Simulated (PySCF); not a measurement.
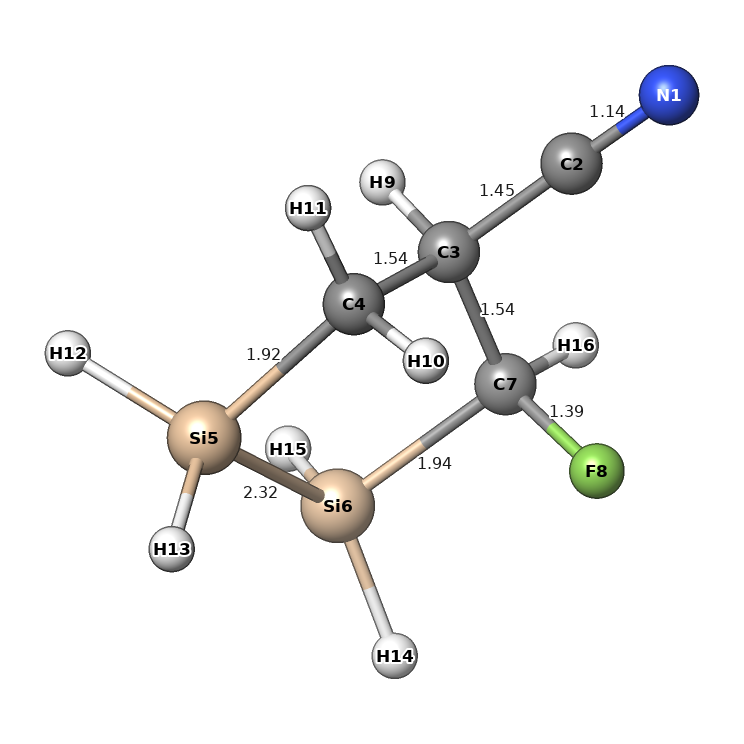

Bond lengths are marked in Å; every bond is drawn as one stick. Computed geometry: GFN2-xTB optimisation. No frequency run is at hand to confirm it as a minimum.

Question: Which of the marked bonds are single, double, triple or aromatic?

Answer: N1–C2 triple; C2–C3 single; C3–C4 single; C3–C7 single; C4–Si5 single; Si5–Si6 single; Si6–C7 single; C7–F8 single.

Question: Write the SMILES.

Answer: N#C[C@@H]1C[SiH2][SiH2][C@@H]1F

Timing: the TDDFT wB97X-D/def2-SVPD run behind this (16 atoms in its input) needed 71 s on one thread (processor not recorded).
